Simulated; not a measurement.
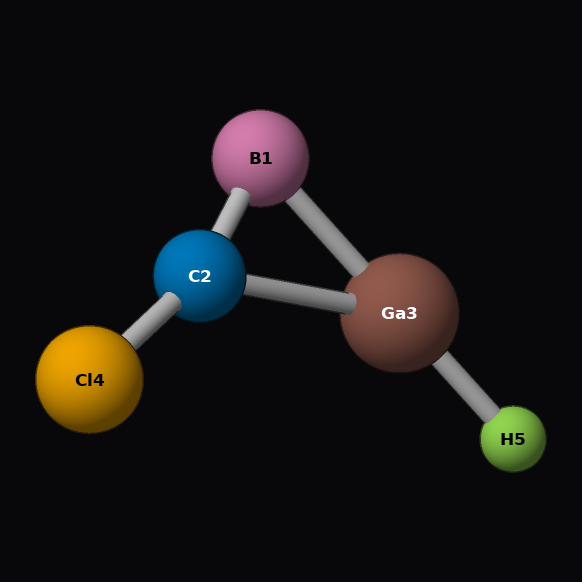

The questions are on Mulliken charges. Computed geometry: PBE0-D4/def2-TZVP optimisation. No frequency run is at hand to confirm it as a minimum. Properties computed with RKS PBE0-D4/def2-TZVP.

List the Mulliken charges.

```
atom  value (e)
  B1      −0.16
  C2       0.01
 Ga3       0.16
 Cl4      −0.01
  H5       0.00
```

Mulliken values depend strongly on the basis set and can even reverse the polarity of a bond.

Time and hardware: the PBE0-D4/def2-TZVP run behind this (5 atoms in its input) needed 24 s of wall time on 2 threads of Arm Neoverse V1. The host was shared with other jobs. The program was a development build.
